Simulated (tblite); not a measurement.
**C₃H₁₀O₃Si₂: geometry relaxation (part 1 of 3)**

- system: C₃H₁₀O₃Si₂, SMILES O=C(O)CO[SiH2]C[SiH3]
- method: GFN2-xTB geometry optimisation, gas phase (tblite 0.8.0)

It belongs to a series of runs on one base structure; here: H on Si replaced by CH2SiH3.

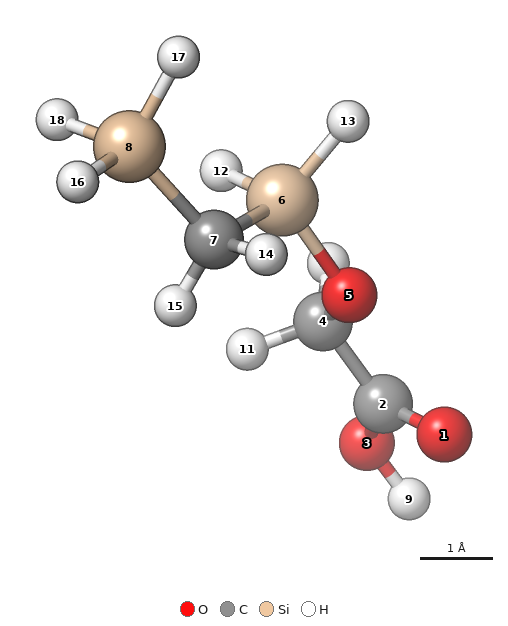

The input geometry (ball-and-stick view, seen at an oblique angle; atoms are numbered from 1 in the order of the input). Bond lengths as drawn: C–C 1.49 Å, C–H 1.09 to 1.13 Å, C–O 1.25 to 1.40 Å, C–Si 1.85 to 1.87 Å, H–O 1.02 Å, H–Si 1.46 to 1.48 Å and O–Si 1.71 Å.

Input file:
```
{"job": {"kind": "relax", "xc": "GFN2-xTB", "basis": "xTB"}, "charge": 0, "multiplicity": 1}
O     -3.352800    -1.210600    -0.532600
C     -3.232500    -0.145000     0.110800
O     -4.264000     0.461800     0.807800
C     -1.870600     0.468900     0.141200
O     -0.980100    -0.318100    -0.590700
Si     0.592400     0.364800    -0.586100
C      1.737900    -0.836800     0.226000
Si     3.474700    -0.180200     0.433400
H     -5.179500     0.019600     0.764900
H     -1.930700     1.496300    -0.205500
H     -1.584100     0.483600     1.228600
H      0.487000     1.651500     0.122800
H      0.995200     0.604700    -1.982700
H      1.824200    -1.753400    -0.431200
H      1.318600    -1.126600     1.195700
H      4.347300    -1.191500     1.073700
H      4.091300     0.194800    -0.849100
H      3.516900     1.022600     1.267100
```

The first line tells a small driver script what to run in tblite; the rest is the geometry in Å.

Run on 1 CPU thread, shared host.

Launched with:
```bash
OMP_NUM_THREADS=1 python <driver script> task.json out
```

What the program printed:
```
step      E/eV     max force
  0    -739.99108    4.140
  1    -740.20896    5.176
  2    -740.39756    0.936
  3    -740.46066    0.911
  4    -740.56032    0.525
  5    -740.57933    0.500
  6    -740.60741    0.415
  7    -740.62101    0.413
  8    -740.63287    0.239
  9    -740.63943    0.260
 10    -740.64497    0.204
 11    -740.64986    0.230
 12    -740.65560    0.233
 13    -740.66135    0.202
 14    -740.66620    0.179
 15    -740.66951    0.135
 16    -740.67161    0.130
 17    -740.67314    0.119
 18    -740.67470    0.098
 19    -740.67631    0.109
 20    -740.67759    0.099
 21    -740.67855    0.086
 22    -740.67954    0.087
 23    -740.68107    0.129
 24    -740.68325    0.148
 25    -740.68542    0.120
 26    -740.68678    0.095
 27    -740.68764    0.090
 28    -740.68869    0.122
 29    -740.69039    0.138
 30    -740.69255    0.112
 31    -740.69426    0.084
 32    -740.69523    0.077
 33    -740.69591    0.064
 34    -740.69662    0.075
 35    -740.69732    0.052
 36    -740.69781    0.049
 37    -740.69814    0.046
 38    -740.69851    0.046
 39    -740.69905    0.052
 40    -740.69968    0.061
 41    -740.70024    0.064
 42    -740.70073    0.061
 43    -740.70126    0.057
 44    -740.70193    0.058
 45    -740.70280    0.074
 46    -740.70395    0.080
 47    -740.70561    0.092
 48    -740.70755    0.169
 49    -740.70914    0.172
 50    -740.71241    0.183
 51    -740.71612    0.191
 52    -740.71579    0.365
 53    -740.72226    0.250
 54    -740.72782    0.145
 55    -740.73182    0.137
 56    -740.73625    0.244
 57    -740.73969    0.182
 58    -740.74294    0.125
 59    -740.74661    0.125
 60    -740.75100    0.178
 61    -740.75587    0.192
 62    -740.76113    0.242
 63    -740.76633    0.201
 64    -740.77079    0.128
 65    -740.77480    0.134
 66    -740.77779    0.184
 67    -740.78208    0.150
 68    -740.78658    0.111
 69    -740.78948    0.105
 70    -740.79147    0.121
 71    -740.79298    0.144
 72    -740.79574    0.119
 73    -740.79861    0.112
 74    -740.80051    0.112
 75    -740.80297    0.116
 76    -740.80590    0.116
 77    -740.80963    0.122
 78    -740.81364    0.162
 79    -740.81730    0.170
 80    -740.82070    0.121
 81    -740.82393    0.118
 82    -740.82653    0.146
 83    -740.82854    0.248
 84    -740.83068    0.122
 85    -740.83308    0.100
 86    -740.83406    0.094
 87    -740.83498    0.077
 88    -740.83613    0.075
 89    -740.83735    0.055
 90    -740.83832    0.074
 91    -740.83911    0.071
 92    -740.84000    0.073
 93    -740.84095    0.064
 94    -740.84179    0.057
 95    -740.84246    0.055
 96    -740.84323    0.067
 97    -740.84441    0.080
 98    -740.84583    0.085
 99    -740.84691    0.061
100    -740.84758    0.073
101    -740.84821    0.069
102    -740.84922    0.074
103    -740.85131    0.122
104    -740.85354    0.132
105    -740.85519    0.101
106    -740.85625    0.092
107    -740.85702    0.069
108    -740.85783    0.070
109    -740.85868    0.079
110    -740.85943    0.076
111    -740.85998    0.048
112    -740.86036    0.050
113    -740.86068    0.042
114    -740.86103    0.046
115    -740.86136    0.029
116    -740.86154    0.027
117    -740.86165    0.026
118    -740.86178    0.028
119    -740.86201    0.039
120    -740.86242    0.053
121    -740.86301    0.053
122    -740.86360    0.049
123    -740.86401    0.046
124    -740.86429    0.045
125    -740.86457    0.048
126    -740.86494    0.045
127    -740.86542    0.042
128    -740.86600    0.055
129    -740.86673    0.068
130    -740.86769    0.076
131    -740.86895    0.077
132    -740.87032    0.089
133    -740.87175    0.093
134    -740.87307    0.113
135    -740.87471    0.118
136    -740.87635    0.108
137    -740.87845    0.106
138    -740.88060    0.136
139    -740.88275    0.102
140    -740.88209    0.266
141    -740.88459    0.071
142    -740.88510    0.089
143    -740.88562    0.050
144    -740.88624    0.047
145    -740.88677    0.062
146    -740.88746    0.065
147    -740.88809    0.052
148    -740.88876    0.053
149    -740.88917    0.041
150    -740.88941    0.044
151    -740.88955    0.043
152    -740.88968    0.042
153    -740.88989    0.040
154    -740.89028    0.053
155    -740.89092    0.065
156    -740.89192    0.078
157    -740.89332    0.080
158    -740.89487    0.117
159    -740.89548    0.103
160    -740.89711    0.113
161    -740.89794    0.094
162    -740.89895    0.081
163    -740.89972    0.109
164    -740.90076    0.089
165    -740.90209    0.191
166    -740.90415    0.128
167    -740.90572    0.141
168    -740.90655    0.073
169    -740.90722    0.131
170    -740.90796    0.131
171    -740.90851    0.106
172    -740.90901    0.069
173    -740.90955    0.067
174    -740.91008    0.064
175    -740.91051    0.092
176    -740.91057    0.114
177    -740.91109    0.041
178    -740.91130    0.073
179    -740.91161    0.056
180    -740.91181    0.066
181    -740.91204    0.042
182    -740.91232    0.037
183    -740.91258    0.043
184    -740.91293    0.098
185    -740.91234    0.280
186    -740.91346    0.046
187    -740.91374    0.051
188    -740.91438    0.143
189    -740.91470    0.045
190    -740.91498    0.036
191    -740.91552    0.116
192    -740.91576    0.065
193    -740.91602    0.040
194    -740.91516    0.368
195    -740.91657    0.062
196    -740.91686    0.023
197    -740.91689    0.301
198    -740.91740    0.057
199    -740.91770    0.057
200    -740.91133    0.819
201    -740.91835    0.024
202    -740.91881    0.025
203    -740.90992    0.477
204    -740.91877    0.058
205    -740.91901    0.227
206    -740.91993    0.278
207    -740.92059    0.097
208    -740.92203    0.101
209    -740.91585    0.990
210    -740.92428    0.079
211    -740.92582    0.072
212    -740.92000    0.861
213    -740.92803    0.051
214    -740.92984    0.102
215    -740.92335    1.049
216    -740.93228    0.156
217    -740.93403    0.194
218    -740.92649    1.228
219    -740.93695    0.174
220    -740.93881    0.264
221    -740.93134    1.097
222    -740.94286    0.308
223    -740.94522    0.310
224    -740.94305    1.049
225    -740.95154    0.228
226    -740.95448    0.210
227    -740.95213    1.012
228    -740.96177    0.164
229    -740.96510    0.129
230    -740.96303    0.871
231    -740.97264    0.080
232    -740.97543    0.072
233    -740.96844    0.754
234    -740.97945    0.060
235    -740.98075    0.049
236    -740.98158    0.122
237    -740.98248    0.052
238    -740.98279    0.052
239    -740.98345    0.067
240    -740.98379    0.074
241    -740.98424    0.053
242    -740.98463    0.051
243    -740.98479    0.044
244    -740.98506    0.044
245    -740.98545    0.035
246    -740.98584    0.053
247    -740.98619    0.051
248    -740.98664    0.069
249    -740.98716    0.072
250    -740.98763    0.048
251    -740.98796    0.039
252    -740.98820    0.034
253    -740.98845    0.028
254    -740.98866    0.029
255    -740.98886    0.042
256    -740.98908    0.054
257    -740.98938    0.074
258    -740.98973    0.079
259    -740.99012    0.081
260    -740.99053    0.079
261    -740.99105    0.066
262    -740.99167    0.060
263    -740.99228    0.077
264    -740.99272    0.048
265    -740.99305    0.033
266    -740.99332    0.040
267    -740.99356    0.040
268    -740.99375    0.035
269    -740.99390    0.024
270    -740.99400    0.023
271    -740.99409    0.024
272    -740.99417    0.028
273    -740.99425    0.027
274    -740.99431    0.023
275    -740.99435    0.017
276    -740.99440    0.014
277    -740.99445    0.014
278    -740.99450    0.013
279    -740.99454    0.016
280    -740.99458    0.023
281    -740.99462    0.030
282    -740.99466    0.031
283    -740.99471    0.024
284    -740.99476    0.017
285    -740.99482    0.021
286    -740.99489    0.027
287    -740.99498    0.024
288    -740.99506    0.018
289    -740.99514    0.017
290    -740.99520    0.018
291    -740.99526    0.029
292    -740.99531    0.030
293    -740.99534    0.024
294    -740.99537    0.014
295    -740.99539    0.010
```

Trajectory as extended XYZ (Å, eV, eV/Å), 27 of the 296 frames kept, from step=0 to step=295:
```
18
Properties=species:S:1:pos:R:3:forces:R:3 step=0 energy=-739.99108
O    -3.3528   -1.2106   -0.5326   -0.6830   2.9560   2.0320
C    -3.2325   -0.1450    0.1108   -1.5970  -3.3960  -1.7480
O    -4.2640    0.4618    0.8078    0.3420  -0.9560  -0.8110
C    -1.8706    0.4689    0.1412   -0.2750  -0.0720   1.2700
O    -0.9801   -0.3181   -0.5907    1.1700   1.5520   0.4420
Si    0.5924    0.3648   -0.5861   -1.3610  -0.1680  -0.9300
C     1.7379   -0.8368    0.2260    0.1830  -1.3170  -0.2330
Si    3.4747   -0.1802    0.4334    0.9930   0.1800   0.1500
H    -5.1795    0.0196    0.7649    1.8750   0.3640  -0.2530
H    -1.9307    1.4963   -0.2055    0.0590   0.2310  -0.1130
H    -1.5841    0.4836    1.2286   -0.0740   0.1700  -0.5950
H     0.4870    1.6515    0.1228    0.1480  -0.0880  -0.0320
H     0.9952    0.6047   -1.9827   -0.2180   0.0000   0.1880
H     1.8242   -1.7534   -0.4312   -0.2910   0.7590   0.8350
H     1.3186   -1.1266    1.1957    0.1860  -0.2280  -0.2130
H     4.3473   -1.1915    1.0737   -0.2060   0.1120  -0.1040
H     4.0913    0.1948   -0.8491   -0.1550  -0.1030   0.0570
H     3.5169    1.0226    1.2671   -0.0930   0.0030   0.0590
18
Properties=species:S:1:pos:R:3:forces:R:3 step=11 energy=-740.64986
O    -3.5108   -1.2271   -0.5159    0.0280  -0.0550  -0.0450
C    -3.2512   -0.2207    0.0751   -0.1000  -0.1840  -0.0950
O    -4.1722    0.4628    0.7722   -0.0620  -0.0030   0.0270
C    -1.9156    0.4652    0.1753   -0.0460   0.0520   0.0780
O    -0.9265   -0.1777   -0.5461   -0.0380   0.0630   0.0250
Si    0.6101    0.3790   -0.6190    0.0150   0.0720   0.1080
C     1.7677   -0.8580    0.2203    0.0090   0.0020  -0.0170
Si    3.5224   -0.1738    0.4440   -0.0450  -0.0120  -0.0100
H    -5.0235    0.0016    0.7061   -0.0750   0.0370   0.0320
H    -2.0566    1.4973   -0.1573    0.0020   0.1320  -0.1330
H    -1.6687    0.5219    1.2411    0.0640  -0.0560   0.1150
H     0.5953    1.6624    0.1093    0.1600  -0.0350  -0.0670
H     0.9198    0.6003   -2.0271   -0.0400  -0.0240  -0.0160
H     1.8085   -1.7675   -0.3822    0.0130   0.0440   0.0470
H     1.3662   -1.1583    1.1915    0.0260   0.0320  -0.0670
H     4.3502   -1.1991    1.0796    0.0620  -0.0290   0.0310
H     4.0767    0.1758   -0.8632    0.0190  -0.0030  -0.0100
H     3.4995    1.0224    1.2904    0.0070  -0.0340  -0.0040
18
Properties=species:S:1:pos:R:3:forces:R:3 step=23 energy=-740.68107
O    -3.4999   -1.2517   -0.5397   -0.0270   0.0410   0.0350
C    -3.2788   -0.2461    0.0662    0.1040   0.0760   0.0090
O    -4.2142    0.4240    0.7639    0.0150  -0.0860  -0.0670
C    -1.9568    0.4871    0.1963    0.0680   0.0800   0.0200
O    -0.9265   -0.1086   -0.5091   -0.0060  -0.0060   0.0270
Si    0.6245    0.4011   -0.6106   -0.0350  -0.0330  -0.0590
C     1.7805   -0.8494    0.2157   -0.0150   0.0150  -0.0140
Si    3.5442   -0.1919    0.4413    0.0290  -0.0140   0.0040
H    -5.0736   -0.0204    0.6955   -0.0310  -0.0440  -0.0140
H    -2.1169    1.5179   -0.1451   -0.0500   0.0170  -0.0330
H    -1.7211    0.5428    1.2663   -0.0230  -0.0280   0.0620
H     0.7683    1.6925    0.0709   -0.0370   0.0640   0.0100
H     0.8655    0.5622   -2.0427   -0.0050  -0.0300   0.0230
H     1.8070   -1.7595   -0.3810    0.0120  -0.0320  -0.0160
H     1.3798   -1.1420    1.1868    0.0040  -0.0020   0.0230
H     4.3866   -1.2077    1.0849   -0.0260   0.0040  -0.0240
H     4.1050    0.1600   -0.8648    0.0010  -0.0110   0.0240
H     3.5177    0.9960    1.2992    0.0230  -0.0090  -0.0100
18
Properties=species:S:1:pos:R:3:forces:R:3 step=34 energy=-740.69662
O    -3.4140   -1.2360   -0.5599   -0.0200   0.0090   0.0150
C    -3.2710   -0.2302    0.0696    0.0720   0.0170  -0.0100
O    -4.2734    0.3688    0.7342    0.0450  -0.0440  -0.0230
C    -1.9810    0.5512    0.2503    0.0290   0.0150  -0.0030
O    -0.9303   -0.0500   -0.4195   -0.0130  -0.0070   0.0400
Si    0.6222    0.4182   -0.6089   -0.0400  -0.0230  -0.0060
C     1.7844   -0.8378    0.2076    0.0050   0.0180   0.0290
Si    3.5625   -0.2150    0.4336    0.0390   0.0100   0.0010
H    -5.0928   -0.1401    0.6252   -0.0250   0.0060  -0.0070
H    -2.1563    1.5737   -0.1130    0.0090  -0.0330   0.0010
H    -1.7833    0.6150    1.3298   -0.0080   0.0000  -0.0220
H     0.7987    1.7426    0.0005    0.0130   0.0240   0.0010
H     0.8220    0.4810   -2.0540   -0.0170   0.0160  -0.0060
H     1.8044   -1.7535   -0.3831   -0.0170   0.0240  -0.0350
H     1.3899   -1.1295    1.1813   -0.0100   0.0100   0.0440
H     4.3830   -1.2568    1.0643   -0.0310   0.0020  -0.0120
H     4.1475    0.1352   -0.8624   -0.0260  -0.0140   0.0040
H     3.5785    0.9695    1.2984   -0.0060  -0.0280  -0.0120
18
Properties=species:S:1:pos:R:3:forces:R:3 step=45 energy=-740.70280
O    -3.3507   -1.2338   -0.5842   -0.0180   0.0090   0.0120
C    -3.2485   -0.2371    0.0679   -0.0050  -0.0170  -0.0350
O    -4.2829    0.3225    0.7157    0.0160  -0.0110  -0.0210
C    -1.9817    0.5696    0.2855   -0.0240   0.0040   0.0050
O    -0.9036   -0.0488   -0.3139   -0.0160  -0.0060   0.0630
Si    0.6198    0.4485   -0.5993   -0.0170  -0.0150   0.0120
C     1.7761   -0.8055    0.2175    0.0540  -0.0490   0.0150
Si    3.5687   -0.2325    0.4257    0.0490   0.0090   0.0030
H    -5.0891   -0.1969    0.5624   -0.0040   0.0050   0.0110
H    -2.1523    1.5761   -0.1200    0.0100  -0.0060  -0.0020
H    -1.8320    0.6685    1.3697    0.0000   0.0130  -0.0100
H     0.8317    1.7938   -0.0538   -0.0140   0.0360   0.0170
H     0.7577    0.4637   -2.0523    0.0150   0.0320  -0.0380
H     1.7704   -1.7135   -0.3834    0.0050  -0.0500  -0.0300
H     1.3940   -1.1027    1.1943   -0.0560   0.0410   0.0220
H     4.3554   -1.3087    1.0428   -0.0100   0.0280  -0.0170
H     4.1383    0.0998   -0.8816   -0.0010   0.0040   0.0200
H     3.6197    0.9435    1.3011    0.0160  -0.0260  -0.0290
```

The GFN2-xTB geometry optimisation behind this (18 atoms in its input) took 4.2 s of wall time on one thread of Arm Neoverse N1, with a peak memory of 0.18 GiB. The machine was shared with other jobs.
